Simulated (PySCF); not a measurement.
# C₆H₈: NMR shifts, electronic excitations and K edges in gas and solvents, part 2 of 2

PySCF 2.14.0. Atoms count from 0. Earlier steps stand in the parts before.

## Step 7: Excited states and response: wB97X-D/def2-SVPD in water

Job settings and geometry (Å):

```
{"job": {"kind": "uv", "xc": "wB97X-D", "basis": "def2-SVPD", "solvent": "water", "nstates": 6, "ntriplets": 0}, "charge": 0, "multiplicity": 1}
C      1.543065     0.116056    -0.180160
C      0.964663    -1.081511    -0.018538
C     -0.454493    -0.948092     0.409497
C     -1.353424    -0.251290    -0.581448
C     -0.697371     0.545092     0.504278
C      0.617130     1.245573     0.193083
H      2.558199     0.277405    -0.550804
H      1.444925    -2.043949    -0.209691
H     -0.890416    -1.661027     1.115155
H     -2.430681    -0.416048    -0.491868
H     -0.988360    -0.148400    -1.608328
H     -1.335497     0.952300     1.292209
H      0.998025     1.798317     1.070578
H      0.516610     1.988189    -0.618231
```

Method: TDDFT wB97X-D/def2-SVPD, vertical, IEF-PCM water (non-equilibrium linear response), core orbitals frozen in the response.

Log:

```text
coarse grid: 11480 points
cycle   1  E = -233.1101966422  dE =  1.166e+00  |g| = 2.297e-01  |ddm| = 6.441e+00
cycle   2  E = -233.1240715502  dE = -1.387e-02  |g| = 1.286e-01  |ddm| = 9.695e-01
cycle   3  E = -233.1281825842  dE = -4.111e-03  |g| = 3.398e-02  |ddm| = 3.473e-01
cycle   4  E = -233.1285231495  dE = -3.406e-04  |g| = 6.495e-03  |ddm| = 1.436e-01
cycle   5  E = -233.1285354924  dE = -1.234e-05  |g| = 2.370e-03  |ddm| = 2.632e-02
cycle   6  E = -233.1285374276  dE = -1.935e-06  |g| = 5.530e-04  |ddm| = 1.102e-02
final grid: 110224 points
cycle   7  E = -233.1681034284  dE = -1.010e-04  |g| = 3.283e-03  |ddm| = 1.948e-01
cycle   8  E = -233.1681059508  dE = -2.522e-06  |g| = 1.949e-03  |ddm| = 2.363e-02
cycle   9  E = -233.1681068160  dE = -8.652e-07  |g| = 4.401e-04  |ddm| = 5.236e-03
cycle  10  E = -233.1681068818  dE = -6.577e-08  |g| = 9.606e-05  |ddm| = 1.973e-03
cycle  11  E = -233.1681068849  dE = -3.091e-09  |g| = 3.297e-05  |ddm| = 4.112e-04
cycle  12  E = -233.1681068853  dE = -4.163e-10  |g| = 1.322e-05  |ddm| = 1.330e-04
converged SCF energy = -233.1681068853

Static polarisability (au): isotropic 89.705, principal 77.559 89.201 102.354

Singlet excitations
state   eV       nm        f      main configurations
  1   6.3058    196.6   0.18375   H->L 0.95
  2   6.9486    178.4   0.02127   H->L+1 0.89
  3   7.2276    171.5   0.02948   H-1->L 0.96
  4   7.7111    160.8   0.03143   H->L+2 0.67, H->L+3 0.13, H->L+4 0.08
  5   7.8369    158.2   0.00190   H->L+3 0.75, H->L+2 0.15
  6   7.9903    155.2   0.00692   H->L+4 0.77
```

It took 49 s on 1 thread, shared host.

This run: HOMO -8.47 eV, LUMO 2.14 eV; lowest singlet 6.31 eV.

## Step 8: K-edge absorption: BHandHLYP/aug-pcX-1+pcseg-1

The job, as its differences from that of step 7:

```diff
@@ -1,2 +1,2 @@
-{"job": {"kind": "uv", "xc": "wB97X-D", "basis": "def2-SVPD", "solvent": "water", "nstates": 6, "ntriplets": 0}, "charge": 0, "multiplicity": 1}
+{"job": {"kind": "xas", "xc": "BHandHLYP", "basis": {"default": "aug-pcX-1", "H": "pcseg-1"}}, "charge": 0, "multiplicity": 1}
 C      1.543065     0.116056    -0.180160
```

Method: core-valence-separated TDA BHandHLYP/aug-pcX-1 H:pcseg-1, K edges, non-relativistic, gas phase.

Log:

```text
coarse grid: 11480 points
cycle   1  E = -233.1449530412  dE =  1.166e+00  |g| = 2.984e-01  |ddm| = 5.011e+00
cycle   2  E = -233.1638891415  dE = -1.894e-02  |g| = 1.890e-01  |ddm| = 9.660e-01
cycle   3  E = -233.1723504389  dE = -8.461e-03  |g| = 5.886e-02  |ddm| = 3.988e-01
cycle   4  E = -233.1731882926  dE = -8.379e-04  |g| = 1.065e-02  |ddm| = 1.373e-01
cycle   5  E = -233.1732114578  dE = -2.317e-05  |g| = 4.060e-03  |ddm| = 1.990e-02
cycle   6  E = -233.1732153301  dE = -3.872e-06  |g| = 1.029e-03  |ddm| = 6.750e-03
final grid: 110224 points
cycle   7  E = -233.2175495890  dE = -7.508e-05  |g| = 3.291e-03  |ddm| = 7.359e-02
cycle   8  E = -233.2175497538  dE = -1.648e-07  |g| = 2.989e-03  |ddm| = 1.390e-02
cycle   9  E = -233.2175518877  dE = -2.134e-06  |g| = 3.610e-04  |ddm| = 5.075e-03
cycle  10  E = -233.2175519075  dE = -1.981e-08  |g| = 2.353e-04  |ddm| = 9.129e-04
cycle  11  E = -233.2175519213  dE = -1.384e-08  |g| = 2.450e-05  |ddm| = 3.826e-04
cycle  12  E = -233.2175519215  dE = -1.595e-10  |g| = 1.092e-05  |ddm| = 6.761e-05
converged SCF energy = -233.2175519215

C K edge
   eV          f      from atoms
  282.730   0.05586   C0
  282.790   0.06377   C1
  285.683   0.00871   C5 C0
  285.688   0.01103   C3
  285.694   0.01637   C0 C5
  285.735   0.00505   C2
  285.747   0.00952   C5
  285.766   0.01741   C4
  285.785   0.01588   C1
  285.865   0.03207   C3 C2
  285.877   0.01117   C2 C3
  286.156   0.01891   C4
  286.193   0.02197   C3
  286.360   0.02368   C5
  286.743   0.00083   C3
  286.782   0.00178   C0
  286.827   0.00171   C1
  286.868   0.01032   C4
  286.871   0.00161   C0
  286.903   0.00594   C4
  286.943   0.00176   C5
  286.965   0.00317   C2 C1
  286.971   0.00022   C1 C2
  287.004   0.00069   C0 C1
  287.027   0.00306   C3
  287.030   0.03169   C2 C1
  287.032   0.00880   C1 C2
  287.123   0.00319   C2
```

Run time: 46 s. Hardware: 1 thread, shared host.

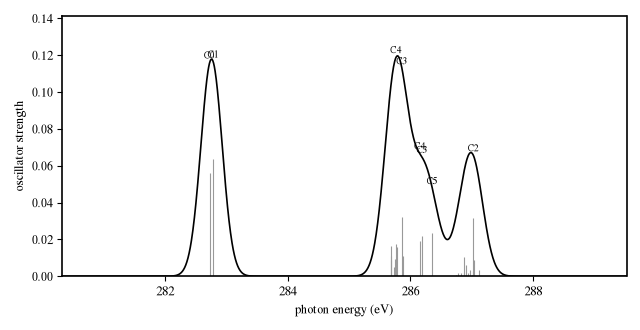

The C K edge. Lines are broadened to a width of 0.40 eV (Gaussian).

## Step 9: Run by run: NMR shifts

Shifts (ppm) of some atoms, chosen among heavy atoms and hydrogens apart, with basis size and wall time:

| run | C1 | C0 | C5 | C2 | C4 | H6 | H11 | functions | time |
| --- | --- | --- | --- | --- | --- | --- | --- | --- | --- |
| PBE0/pcSseg-1 in chloroform | 145.8 | 137.8 | 39.7 | 26.6 | 17.3 | 5.59 | 1.51 | 142 | 33 s |
| PBE0/pcSseg-1 in water | 146.1 | 138.5 | 40.0 | 26.8 | 17.5 | 5.64 | 1.56 | 142 | 28 s |

The continuum's effect on the ground state:

| solvent | ε | polarisation energy (Eh) | μ (D) |
| --- | --- | --- | --- |
| chloroform | 4.71 | -0.0021 | 0.40 |
| water | 78.36 | -0.0032 | 0.45 |

## Step 10: Side by side: electronic excitations

Excitations and ground-state properties, with basis size and wall time:

| run | lowest singlet (eV) | brightest (eV) | f | gap (eV) | α (Å³) | μ (D) | functions | time |
| --- | --- | --- | --- | --- | --- | --- | --- | --- |
| wB97X-D/def2-SVPD | 6.38 | 6.38 | 0.145 | 10.60 | 9.56 | 0.31 | 184 | 72 s |
| wB97X-D/def2-SVPD in chloroform | 6.29 | 6.29 | 0.197 | 10.61 | 12.01 | 0.41 | 184 | 53 s |
| wB97X-D/def2-SVPD in water | 6.31 | 6.31 | 0.184 | 10.61 | 13.29 | 0.47 | 184 | 49 s |

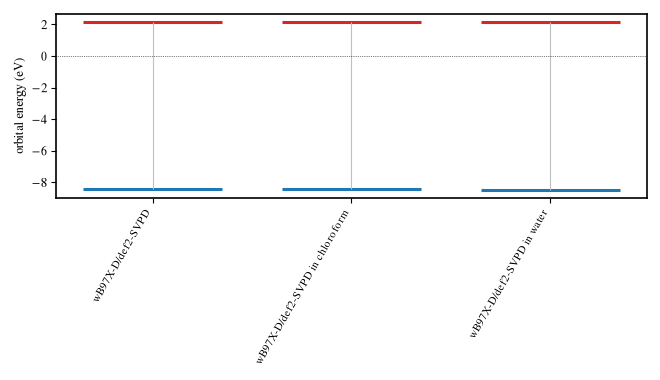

HOMO (blue) and LUMO (red) run by run.

The continuum's effect on the ground state:

| solvent | ε | polarisation energy (Eh) | μ (D) |
| --- | --- | --- | --- |
| chloroform | 4.71 | -0.0021 | 0.41 |
| water | 78.36 | -0.0032 | 0.47 |

## Step 11: Results

The summary covers parts 1 to 2.

| quantity | value |
| --- | --- |
| point group | C1 |
| rotational constants (main isotopes) | 6.35, 4.53, 3.22 GHz |
| 13C shifts against TMS (PBE0/pcSseg-1, chloroform) | 145.8, 137.8, 39.7, 26.6, 18.9, 17.3 ppm |
| 1H shifts against TMS (PBE0/pcSseg-1, chloroform) | 6.24, 5.59, 2.64, 2.39, 1.82, 1.51, 0.85, -0.34 ppm |
| lowest singlet (wB97X-D/def2-SVPD) | 6.38 eV (194 nm), f = 0.145 |
| surface potential, least and greatest | -0.76 V and 0.68 V |
| C K edge | first line 282.73 eV, strongest 282.79 eV (f = 0.064) |
| range of the shift of C0 | 137.8 to 138.5 ppm |
| range of the lowest singlet | 6.29 to 6.38 eV |

Over 4 steps the energy fell by 0.050 eV; of the close pairs, C1–H7 changed most, 1.076 to 1.092 Å. The lowest singlet, at 6.38 eV, is HOMO→LUMO 0.94 and is bright. At the C edge the strongest single line lifts a 1s electron of C1 into several orbitals, led by LUMO+4 (weight 0.50), 0.1 eV above the first line. Absolute edge energies from this method are off by several eV; spacings are better. In ppm, C0 moves most: its shift spreads over 0.7 ppm, from 137.8 (PBE0/pcSseg-1 in chloroform) to 138.5 (PBE0/pcSseg-1 in water). Part of that comes from the computed reference. The continuum holds electrostatics alone: no hydrogen bonds to the solvent, and the gas-phase geometry is kept. The lowest singlet runs from 6.29 eV (wB97X-D/def2-SVPD in chloroform) to 6.38 eV (wB97X-D/def2-SVPD), while the orbital gap spans 10.60 to 10.61 eV. The lowest state need not be the same one in every run.
